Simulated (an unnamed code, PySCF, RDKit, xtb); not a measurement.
# Which structure has the formula CHCuFGaO?, part 3 of 3

Only the formula CHCuFGaO is given. Aim: find the structure of lowest free energy at 298.15 K, then its properties.

xtb, the unnamed code and PySCF; isolated molecules.

### 16 Electronic excitations (TD-B3LYP/def2-SVPD)

An in-house driver calls PySCF's response routines at TD-B3LYP/def2-SVPD; it has no typed input.

What it wrote:

```text
coarse grid: 32992 points
cycle   1  E = -3775.9036254729  dE =  2.138e+00  |g| = 4.792e+00  |ddm| = 7.720e+00
cycle   2  E = -3763.2622525334  dE =  1.264e+01  |g| = 6.128e+00  |ddm| = 4.424e+01
cycle   3  E = -3772.3651856874  dE = -9.103e+00  |g| = 3.903e+00  |ddm| = 4.708e+01
cycle   4  E = -3775.7452334587  dE = -3.380e+00  |g| = 2.503e+00  |ddm| = 5.628e+00
cycle   5  E = -3776.5609752156  dE = -8.157e-01  |g| = 2.114e+00  |ddm| = 5.537e+00
cycle   6  E = -3778.6605710373  dE = -2.100e+00  |g| = 3.680e-01  |ddm| = 3.827e+00
cycle   7  E = -3778.6773696999  dE = -1.680e-02  |g| = 2.791e-01  |ddm| = 8.441e-01
cycle   8  E = -3778.6919406821  dE = -1.457e-02  |g| = 5.703e-02  |ddm| = 3.890e-01
cycle   9  E = -3778.6923386920  dE = -3.980e-04  |g| = 5.558e-02  |ddm| = 9.769e-02
cycle  10  E = -3778.6927781596  dE = -4.395e-04  |g| = 1.428e-02  |ddm| = 6.714e-02
cycle  11  E = -3778.6928155555  dE = -3.740e-05  |g| = 9.117e-03  |ddm| = 2.347e-02
cycle  12  E = -3778.6928368330  dE = -2.128e-05  |g| = 3.196e-03  |ddm| = 2.182e-02
cycle  13  E = -3778.6928395595  dE = -2.726e-06  |g| = 5.190e-04  |ddm| = 4.802e-03
final grid: 65720 points
cycle  14  E = -3778.6928302597  dE =  2.544e-08  |g| = 9.463e-04  |ddm| = 2.589e-03
cycle  15  E = -3778.6928287920  dE =  1.468e-06  |g| = 3.213e-03  |ddm| = 4.780e-03
cycle  16  E = -3778.6928303932  dE = -1.601e-06  |g| = 3.694e-04  |ddm| = 3.864e-03
cycle  17  E = -3778.6928304141  dE = -2.092e-08  |g| = 1.089e-04  |ddm| = 4.176e-04
cycle  18  E = -3778.6928304164  dE = -2.222e-09  |g| = 1.424e-05  |ddm| = 1.087e-04
cycle  19  E = -3778.6928304164  dE = -3.456e-11  |g| = 5.525e-06  |ddm| = 1.964e-05
converged SCF energy = -3778.6928304164

Static polarisability (au): isotropic 82.188, principal 54.590 58.464 133.510

Singlet excitations
state   eV       nm        f      main configurations
  1   2.7827    445.6   0.00000   H->L 0.97
  2   3.8367    323.2   0.25352   H->L+1 0.93
  3   3.9211    316.2   0.02955   H->L+2 0.96
  4   4.4594    278.0   0.00017   H-1->L 0.90
  5   4.5688    271.4   0.00697   H-2->L 0.92
  6   4.8597    255.1   0.01114   H-4->L 0.53, H->L+3 0.31, H-1->L+1 0.09
  7   4.8741    254.4   0.00964   H-2->L+1 0.64, H-4->L 0.17
  8   4.9275    251.6   0.01514   H-3->L 0.87

Triplet excitations (Tamm-Dancoff, eV): 2.5508 2.9502 3.0825
```

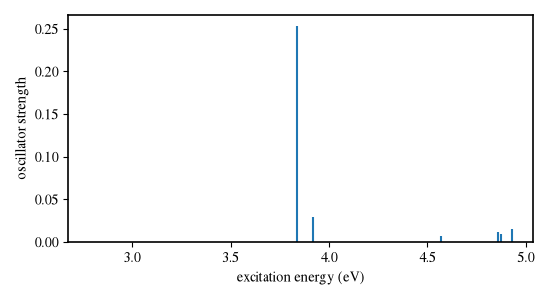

Vertical excitations as sticks.

The roots found:

```
excited state  energy (eV)  strength
            1        2.783    0.0000
            2        3.837    0.2535
            3        3.921    0.0295
            4        4.459    0.0002
            5        4.569    0.0070
            6        4.860    0.0111
            7        4.874    0.0096
            8        4.928    0.0151
```

### 17 NMR shieldings (GIAO PBE0/pcSseg-1)

An in-house driver calls PySCF's response routines at GIAO PBE0/pcSseg-1; it has no typed input.

What it wrote:

```text
coarse grid: 32992 points
cycle   1  E = -3775.1054248093  dE =  2.218e+00  |g| = 5.728e+00  |ddm| = 3.005e+00
cycle   2  E = -3757.5443317753  dE =  1.756e+01  |g| = 1.132e+01  |ddm| = 1.054e+01
cycle   3  E = -3773.2214125731  dE = -1.568e+01  |g| = 4.255e+00  |ddm| = 1.010e+01
cycle   4  E = -3759.8605373830  dE =  1.336e+01  |g| = 4.711e+00  |ddm| = 6.325e+00
cycle   5  E = -3775.1300897868  dE = -1.527e+01  |g| = 2.630e+00  |ddm| = 6.424e+00
cycle   6  E = -3776.7366209192  dE = -1.607e+00  |g| = 2.681e+00  |ddm| = 2.780e+00
cycle   7  E = -3775.5485914365  dE =  1.188e+00  |g| = 2.465e+00  |ddm| = 2.652e+00
cycle   8  E = -3775.7450382168  dE = -1.964e-01  |g| = 2.350e+00  |ddm| = 1.487e-01
cycle   9  E = -3776.3542623952  dE = -6.092e-01  |g| = 1.982e+00  |ddm| = 7.109e-01
cycle  10  E = -3777.4410676521  dE = -1.087e+00  |g| = 2.245e+00  |ddm| = 2.671e+00
cycle  11  E = -3778.0330981100  dE = -5.920e-01  |g| = 6.265e-01  |ddm| = 8.135e-01
cycle  12  E = -3778.0651670786  dE = -3.207e-02  |g| = 4.500e-01  |ddm| = 5.072e-01
cycle  13  E = -3778.1026524408  dE = -3.749e-02  |g| = 5.065e-02  |ddm| = 2.461e-01
cycle  14  E = -3778.1034434010  dE = -7.910e-04  |g| = 1.279e-02  |ddm| = 7.596e-02
cycle  15  E = -3778.1034511910  dE = -7.790e-06  |g| = 9.311e-03  |ddm| = 1.508e-02
cycle  16  E = -3778.1034634659  dE = -1.227e-05  |g| = 3.124e-03  |ddm| = 6.894e-03
cycle  17  E = -3778.1034647354  dE = -1.269e-06  |g| = 6.288e-04  |ddm| = 2.006e-03
final grid: 65720 points
cycle  18  E = -3778.1034430330  dE = -2.786e-08  |g| = 9.116e-04  |ddm| = 1.374e-03
cycle  19  E = -3778.1034425360  dE =  4.970e-07  |g| = 1.914e-03  |ddm| = 1.318e-03
cycle  20  E = -3778.1034431621  dE = -6.261e-07  |g| = 4.486e-04  |ddm| = 9.040e-04
cycle  21  E = -3778.1034431785  dE = -1.638e-08  |g| = 1.545e-04  |ddm| = 2.114e-04
cycle  22  E = -3778.1034431811  dE = -2.598e-09  |g| = 1.433e-05  |ddm| = 7.754e-05
cycle  23  E = -3778.1034431812  dE = -7.731e-11  |g| = 1.334e-05  |ddm| = 2.909e-05
converged SCF energy = -3778.1034431812

GIAO shielding tensors (ppm)
atom      isotropic    diamagn.    paramagn.     s11        s22        s33       span
  0 C      -12.453     255.577    -268.029   -139.179   -127.377    229.198    368.377
  1 Cu     655.301    2403.652   -1748.351   -240.467    288.869   1917.501   2157.968
  2 F      254.021     475.803    -221.782     -0.251    215.960    546.355    546.607
  3 Ga    1855.254    2636.739    -781.486   1512.361   1857.700   2195.700    683.340
  4 O      -92.756     400.731    -493.487   -284.599   -242.281    248.611    533.210
  5 H       24.796      28.540      -3.744     18.697     23.399     32.293     13.596
```

Isotropic shieldings (absolute, not shifts):

```
atoms  shielding (ppm)
   C1            -12.5
  Cu2            655.3
   F3            254.0
  Ga4           1855.3
   O5            -92.8
   H6            24.80
```

### 18 The cation at the same geometry (PBE0/def2-TZVPD)

Contents of input.yaml:

```yaml
crystal:
  periodic: [false, false, false]
  atoms:
    - {symbol: C, position_ang: [-0.997606, -2.004575, 0.372096]}
    - {symbol: Cu, position_ang: [-0.081863, -0.521559, -0.009430]}
    - {symbol: F, position_ang: [0.640994, 0.283865, -1.650580]}
    - {symbol: Ga, position_ang: [1.334572, 1.774380, -0.604177]}
    - {symbol: O, position_ang: [-1.581286, -2.910696, 0.755731]}
    - {symbol: H, position_ang: [0.495768, 0.716706, 0.854389]}
basis:
  gaussian:
    orbitals: def2-TZVPD
magnetization:
  spin_polarized: true
  initial_magnetization: 1
total_charge: 1
hamiltonian:
  xc: pbe0
```

Started as:

```bash
$ dft run input.yaml --threads 2 --pin off --max-ram 4350MiB --events-out events.jsonl --progress --plain --runs-dir runs
```

What it wrote, shortened:

```text
Warning: RAYON_NUM_THREADS=2 ignored (pool sized by the plan → 2); use --threads N
Functional definition: PBE0
  name "PBE0"
[...]
1578 factors; their error is unknown
[...]
mean field -102812.41953213 eV, -3778.2867290448 hartree, gradient 8.0e-5 eV, S^2 0.761597; 0 other end points of the search recorded, 0 dependent functions left out
reference -102812.41957530 eV, -3778.2867306314 hartree; 42, 41 occupied and 186, 187 virtual orbitals, 1578 factors
Total energy: -102812.41957530 eV, -3778.2867306314 hartree
```

Wall time 17 s (2 threads of Arm Neoverse V1, shared host); peak memory 1 GiB.

Difference from the parent: 8.22 eV.

### 19 The anion at the same geometry (PBE0/def2-TZVPD)

input.yaml: that of step 18 with these lines changed.

```diff
@@ -1 +1,3 @@
+basis:
+  gaussian: {orbitals: def2-TZVPD}
 crystal:
@@ -9,10 +11,5 @@
     - {symbol: H, position_ang: [0.495768, 0.716706, 0.854389]}
-basis:
-  gaussian:
-    orbitals: def2-TZVPD
-magnetization:
-  spin_polarized: true
-  initial_magnetization: 1
-total_charge: 1
-hamiltonian:
-  xc: pbe0
+total_charge: -1
+magnetization: {spin_polarized: true, initial_magnetization: 1}
+hamiltonian: {xc: {name: PBE0}}
+scf: {lower_state_search: "off"}
```

Started as:

```bash
$ dft run input.yaml --threads 2 --pin off --max-ram 4350MiB --events-out events.jsonl --progress --plain --runs-dir runs
```

What it wrote, shortened:

```text
Warning: RAYON_NUM_THREADS=2 ignored (pool sized by the plan → 2); use --threads N
Functional definition: PBE0
  name "PBE0"
[...]
1578 factors; their error is unknown
[...]
mean field -102821.19366267 eV, -3778.6091723950 hartree, gradient 8.5e-6 eV, S^2 0.754535; 0 other end points of the search recorded, 0 dependent functions left out
reference -102821.19370352 eV, -3778.6091738961 hartree; 43, 42 occupied and 185, 186 virtual orbitals, 1578 factors
Total energy: -102821.19370352 eV, -3778.6091738961 hartree
Checks for a lower state left out: stability, starts, cluster_reference, orbital_swaps, neighbouring_geometries, increment
```

It took 12 s on 2 threads of Arm Neoverse V1, shared host; peak memory 0.89 GiB.

Parent less the species with the added electron: 0.56 eV.

### 20 The triplet at the same geometry (PBE0/def2-TZVPD)

input.yaml: that of step 19 with these lines changed.

```diff
@@ -1,3 +1 @@
-basis:
-  gaussian: {orbitals: def2-TZVPD}
 crystal:
@@ -11,5 +9,9 @@
     - {symbol: H, position_ang: [0.495768, 0.716706, 0.854389]}
-total_charge: -1
-magnetization: {spin_polarized: true, initial_magnetization: 1}
-hamiltonian: {xc: {name: PBE0}}
-scf: {lower_state_search: "off"}
+basis:
+  gaussian:
+    orbitals: def2-TZVPD
+magnetization:
+  spin_polarized: true
+  initial_magnetization: 2
+hamiltonian:
+  xc: {name: PBE0}
```

Started as:

```bash
$ dft run input.yaml --threads 2 --pin off --max-ram 4350MiB --events-out events.jsonl --progress --plain --runs-dir runs
```

What it wrote, shortened:

```text
Warning: RAYON_NUM_THREADS=2 ignored (pool sized by the plan → 2); use --threads N
Functional definition: PBE0
  name "PBE0"
[...]
1578 factors; their error is unknown
[...]
mean field -102817.96651901 eV, -3778.4905770529 hartree, gradient 1.8e-5 eV, S^2 2.007562; 5 other end points of the search recorded, 0 dependent functions left out
reference -102817.96656453 eV, -3778.4905787256 hartree; 43, 41 occupied and 185, 187 virtual orbitals, 1578 factors
Total energy: -102817.96656453 eV, -3778.4905787256 hartree
```

Run time: 34 s. Hardware: 2 threads of Arm Neoverse V1, shared host; peak memory 1.1 GiB.

It lies 2.67 eV above the singlet.

### 21 Outcome

The summary covers parts 1 to 3.

```
                                                     quantity                                                                                value
                                       lowest structure found                                                [O][C][Cu]1[H][Ga][F]1 ‡, singlet, Cs
                                                next finalist                           [O][CH][Cu]1[F][Ga]1 ‡, singlet, 22.6 kcal/mol higher in G
                    share at equilibrium, among the finalists                                                                              100.0 %
                                                       funnel  89 starts, 58 minima at GFN2-xTB, 11 screening runs, 3 rescued, 6 relaxed, 3 ranked
harmonic wavenumbers, lowest and highest (r2SCAN-D4/def2-SVP)                                                                     51 and 2167 cm⁻¹
                          rotational constants, same geometry                                                        0.4901, 0.02727, 0.02584 cm⁻¹
                              dipole moment (PBE0/def2-TZVPD)                                                                               1.14 D
                                HOMO energy (PBE0/def2-TZVPD)                                                                             -6.32 eV
                                LUMO energy (PBE0/def2-TZVPD)                                                                             -2.21 eV
                              HOMO–LUMO gap (PBE0/def2-TZVPD)                                                                              4.11 eV
                       lowest excitation (TD-B3LYP/def2-SVPD)                                                                  2.78 eV (f = 0.000)
                 strongest of the states computed, same level                                                                  3.84 eV (f = 0.254)
          lowest triplet excitation, same level, Tamm-Dancoff                                                                              2.55 eV
                                   vertical ionisation energy                                                                              8.22 eV
                                   vertical electron affinity                                                                              0.56 eV
                                vertical triplet less singlet                                                                             +2.67 eV
```

**Reading.** The search ends on `[O][C][Cu]1[H][Ga][F]1` ‡. The margin of 22.6 kcal/mol over the next finalist is beyond the usual error of the last level; it says nothing of structures that weren't ranked. r2SCAN-D4/def2-SVP, relaxed, HF/def2-SVP and MP2/def2-SVP already put its bonding pattern lowest among the structures in one piece. A large T1 diagnostic among the finalists warns that one reference determinant may not suffice. It concerns: the winner; the finalist [O][CH][Cu]1[F][Ga]1 ‡ (singlet); the finalist [O][CH][Cu][Ga][F] ‡ (singlet). Lowest found is not proven lowest: the search is finite, and each finalist counts with one conformer. Patterns outside the rules of the enumeration were met only by chance. The lowest isomer need not be the one that is made and kept in a bottle, which depends on barriers.

‡ marks the bonded skeleton alone, with all bonds drawn single: no Lewis structure was assigned that passes a check against the bond lengths.
